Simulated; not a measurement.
Geometry relaxation, with input and output: CHGaN

CHGaN, multiplicity 2, computed with PBE0/def2-SVP, UKS.

Figures and captions count atoms from 1; the log counts them from 0 in places.

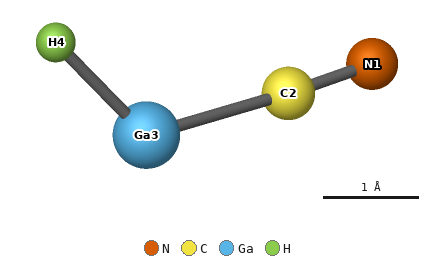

Fig. 1: The starting structure (ball-and-stick view, seen at an oblique angle; atoms are numbered from 1 in the order of the input). Sticks mark near contacts. Bond lengths as drawn: C–Ga 1.93 Å, C–N 1.15 Å and Ga–H 1.54 Å.

### Summary

```csv
quantity,value
outcome,converged
total energy,−2017.563730 hartree
basis functions,65
largest force,0.005 eV/Å
⟨S²⟩,0.753
SCF solution under orbital rotations,stable
dipole moment,3.59 D
hardware,"1 thread of Arm Neoverse V1, 24 GiB of memory available, shared host"
wall time,24 s
peak memory,0.16 GiB
```

### Input file
```yaml
basis:
  gaussian: {orbitals: def2-SVP}
crystal:
  periodic: [false, false, false]
  atoms:
    - {symbol: "N", position_ang: [1.214000, -1.657200, 1.266000]}
    - {symbol: C, position_ang: [0.641000, -0.864700, 0.656300]}
    - {symbol: Ga, position_ang: [-0.259700, 0.519000, -0.345500]}
    - {symbol: H, position_ang: [0.179200, 1.982700, -0.525600]}
magnetization: {spin_polarized: true, initial_magnetization: 1}
hamiltonian: {xc: pbe0}
relax: {}
```

Launched with:
```bash
dft run run.yaml --threads 1 --pin off --max-ram 3480MiB --events-out events.jsonl --progress --plain --runs-dir runs
```

### Log
```
The last accepted step is kept in runs//last_step.txt (removed where the run ends without a failure and the disk answers)
Functional definition: PBE0
  name "PBE0"
  parameter a = 0.25
  parameter kappa = 0.804
  parameter beta = 0.06672455060314922
  exchange = (1 - a)*pbe_x(kappa = kappa, mu = beta*pi^2/3) + a*exact_x
  correlation = pbe_c(beta = beta)
717 factors; integrals over basis functions are off by at most 2.7e-4 eV
mean field evaluation 1: about -54895.0296 eV, gradient 3.2e1 eV
mean field evaluation 2: about -54849.0841 eV, gradient 8.7e1 eV
mean field evaluation 4: about -54900.0904 eV, gradient 1.1e1 eV
mean field evaluation 8: about -54900.6204 eV, gradient 1.5e-1 eV
mean field evaluation 16: about -54900.6205 eV, gradient 3.3e-4 eV
mean field -54900.62054653 eV, -2017.5605921079 hartree, gradient 4.0e-5 eV, S^2 0.752106; 0 other end points of the search recorded, 0 dependent functions left out
the calculation of the forces begins
reference -54900.62057098 eV, -2017.5605930064 hartree; 23, 22 occupied and 42, 43 virtual orbitals, 717 factors
relax step   1: F+E_penalty+E_count = -54900.62054653 eV  Δ(F+E_penalty+E_count) = +0.000e0 eV  max|allowed force component| = 1.080e0 eV/Å  Δτ_max = 0.0000 Å  (33 SCF iters, accepted)
these checks for a lower state are left out or cut short: starts, cluster_reference, orbital_swaps, neighbouring_geometries, increment
717 factors; integrals over basis functions are off by at most 3.2e-4 eV
mean field -54900.69746593 eV, -2017.5634188435 hartree, gradient 1.3e-5 eV, S^2 0.752536; 0 other end points of the search recorded, 0 dependent functions left out
the calculation of the forces begins
reference -54900.69748991 eV, -2017.5634197250 hartree; 23, 22 occupied and 42, 43 virtual orbitals, 717 factors
relax step   2: F+E_penalty+E_count = -54900.69746593 eV  Δ(F+E_penalty+E_count) = -7.692e-2 eV  max|allowed force component| = 3.330e-1 eV/Å  Δτ_max = 0.1002 Å  (37 SCF iters, accepted)
these checks for a lower state are left out or cut short: starts, cluster_reference, orbital_swaps, neighbouring_geometries, increment
717 factors; integrals over basis functions are off by at most 3.3e-4 eV
mean field evaluation 32: about -54900.7030 eV, gradient 4.3e-4 eV
mean field -54900.70300929 eV, -2017.5636225582 hartree, gradient 1.5e-5 eV, S^2 0.752675; 0 other end points of the search recorded, 0 dependent functions left out
the calculation of the forces begins
reference -54900.70303319 eV, -2017.5636234365 hartree; 23, 22 occupied and 42, 43 virtual orbitals, 717 factors
relax step   3: F+E_penalty+E_count = -54900.70300929 eV  Δ(F+E_penalty+E_count) = -5.543e-3 eV  max|allowed force component| = 5.699e-2 eV/Å  Δτ_max = 0.0237 Å  (38 SCF iters, accepted)
these checks for a lower state are left out or cut short: starts, cluster_reference, orbital_swaps, neighbouring_geometries, increment
717 factors; integrals over basis functions are off by at most 3.3e-4 eV
mean field -54900.70412325 eV, -2017.5636634956 hartree, gradient 1.6e-5 eV, S^2 0.752693; 0 other end points of the search recorded, 0 dependent functions left out
the calculation of the forces begins
reference -54900.70414715 eV, -2017.5636643738 hartree; 23, 22 occupied and 42, 43 virtual orbitals, 717 factors
relax step   4: F+E_penalty+E_count = -54900.70412325 eV  Δ(F+E_penalty+E_count) = -1.114e-3 eV  max|allowed force component| = 6.734e-2 eV/Å  Δτ_max = 0.0109 Å  (37 SCF iters, accepted)
these checks for a lower state are left out or cut short: starts, cluster_reference, orbital_swaps, neighbouring_geometries, increment
717 factors; integrals over basis functions are off by at most 3.3e-4 eV
mean field -54900.70579313 eV, -2017.5637248624 hartree, gradient 2.7e-5 eV, S^2 0.752757; 0 other end points of the search recorded, 0 dependent functions left out
the calculation of the forces begins
reference -54900.70581699 eV, -2017.5637257393 hartree; 23, 22 occupied and 42, 43 virtual orbitals, 717 factors
relax step   5: F+E_penalty+E_count = -54900.70579313 eV  Δ(F+E_penalty+E_count) = -1.670e-3 eV  max|allowed force component| = 1.147e-1 eV/Å  Δτ_max = 0.0305 Å  (37 SCF iters, accepted)
these checks for a lower state are left out or cut short: starts, cluster_reference, orbital_swaps, neighbouring_geometries, increment
717 factors; integrals over basis functions are off by at most 3.3e-4 eV
mean field -54900.70591588 eV, -2017.5637293736 hartree, gradient 8.1e-6 eV, S^2 0.752745; 0 other end points of the search recorded, 0 dependent functions left out
the calculation of the forces begins
reference -54900.70593975 eV, -2017.5637302506 hartree; 23, 22 occupied and 42, 43 virtual orbitals, 717 factors
relax step   6: F+E_penalty+E_count = -54900.70591588 eV  Δ(F+E_penalty+E_count) = -1.228e-4 eV  max|allowed force component| = 4.926e-3 eV/Å  Δτ_max = 0.0020 Å  (31 SCF iters, accepted)
717 factors; integrals over basis functions are off by at most 3.3e-4 eV
mean field evaluation 64: about -54900.7058 eV, gradient 1.4e-1 eV
```

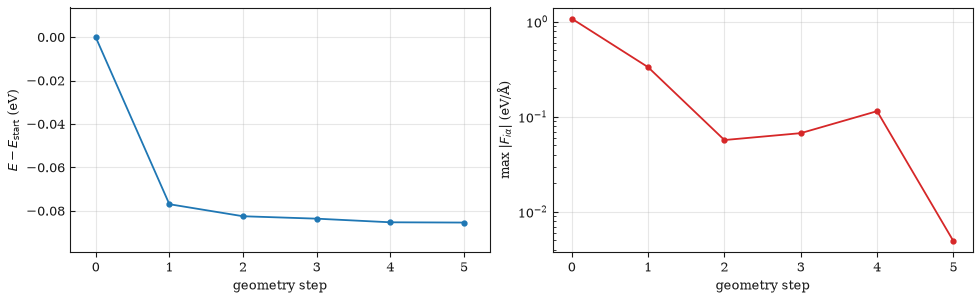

Fig. 2: Progress of the relaxation, step by step (the first geometry is step 0 here and step 1 in the log).

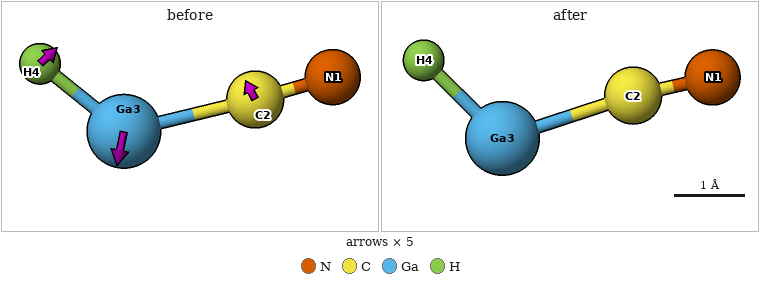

Fig. 3: Before (left) and after (right) the relaxation, at one scale (ball-and-stick view, seen at a tilt). The pink arrows give the displacements, magnified 5 times. The atom that moves furthest after the best rigid fit is Ga3 (0.10 Å). By element the largest moves are Ga 0.10 Å, H 0.07 Å, C 0.06 Å. N stays in place. Distances before and after: Ga3–H4 1.539 → 1.585 Å, C2–Ga3 1.931 → 1.967 Å, N1–C2 1.152 → 1.163 Å. Among the angles that change: C2–Ga3–H4 127.5° → 117.1°, N1–C2–Ga3 177.5° → 174.7°. After 5 geometry steps the energy has fallen by 0.085 eV. Largest force component: 1.1 eV/Å at the start, 0.0049 eV/Å at the end. (Atoms are counted from 1 in the order of the input.)

```
mean field -54900.70591588 eV, -2017.5637293736 hartree, gradient 8.1e-6 eV, S^2 0.752745; 1 other end points of the search recorded, 0 dependent functions left out
the calculation of the forces begins
reference -54900.70593975 eV, -2017.5637302506 hartree; 23, 22 occupied and 42, 43 virtual orbitals, 717 factors
Total energy: -54900.70593975 eV, -2017.5637302506 hartree
Atom 0 at     1.210092    -1.657511     1.263670 Å, force    -0.000576     0.000866    -0.000623 eV/Å
Atom 1 at     0.678657    -0.813838     0.664136 Å, force    -0.002367     0.003929    -0.002742 eV/Å
Atom 2 at    -0.347481     0.489789    -0.391829 Å, force     0.004167     0.000132     0.002598 eV/Å
Atom 3 at     0.233232     1.961360    -0.484777 Å, force    -0.001225    -0.004926     0.000767 eV/Å
Dipole moment:    -0.393549     0.492266    -0.402573 e Å
```

### Trajectory as extended XYZ (Å, eV, eV/Å), 6 frames, from step=1 to step=6
```
4
Properties=species:S:1:pos:R:3:forces:R:3 step=1 energy=-54900.62055
N     1.2140   -1.6572    1.2660    0.5514  -1.0797   0.6859
C     0.6410   -0.8647    0.6563   -0.1150   1.0458  -0.3995
Ga   -0.2597    0.5190   -0.3455   -0.8472  -0.4440  -0.3967
H     0.1792    1.9827   -0.5256    0.4109   0.4779   0.1103
4
Properties=species:S:1:pos:R:3:forces:R:3 step=2 energy=-54900.69747
N     1.2326   -1.6224    1.2669   -0.1415   0.0357  -0.1005
C     0.6391   -0.8360    0.6461    0.3330  -0.1492   0.2569
Ga   -0.3444    0.4888   -0.3896   -0.2467   0.0649  -0.1762
H     0.2472    1.9494   -0.4722    0.0552   0.0485   0.0198
4
Properties=species:S:1:pos:R:3:forces:R:3 step=3 energy=-54900.70301
N     1.2335   -1.6235    1.2678   -0.0428  -0.0368  -0.0155
C     0.6481   -0.8304    0.6501    0.0570   0.0499   0.0203
Ga   -0.3645    0.4885   -0.4022    0.0012  -0.0147   0.0054
H     0.2574    1.9452   -0.4644   -0.0154   0.0016  -0.0102
4
Properties=species:S:1:pos:R:3:forces:R:3 step=4 energy=-54900.70412
N     1.2287   -1.6332    1.2678   -0.0344  -0.0290  -0.0126
C     0.6554   -0.8283    0.6540    0.0301   0.0673  -0.0021
Ga   -0.3604    0.4900   -0.4001    0.0152  -0.0301   0.0190
H     0.2508    1.9514   -0.4706   -0.0109  -0.0083  -0.0043
4
Properties=species:S:1:pos:R:3:forces:R:3 step=5 energy=-54900.70579
N     1.2108   -1.6576    1.2641   -0.0709   0.1147  -0.0807
C     0.6786   -0.8132    0.6639    0.0580  -0.1044   0.0693
Ga   -0.3491    0.4901   -0.3930    0.0157  -0.0119   0.0137
H     0.2342    1.9604   -0.4839   -0.0028   0.0016  -0.0023
4
Properties=species:S:1:pos:R:3:forces:R:3 step=6 energy=-54900.70592
N     1.2101   -1.6575    1.2637   -0.0006   0.0009  -0.0006
C     0.6787   -0.8138    0.6641   -0.0024   0.0039  -0.0027
Ga   -0.3475    0.4898   -0.3918    0.0042   0.0001   0.0026
H     0.2332    1.9614   -0.4848   -0.0012  -0.0049   0.0008
```
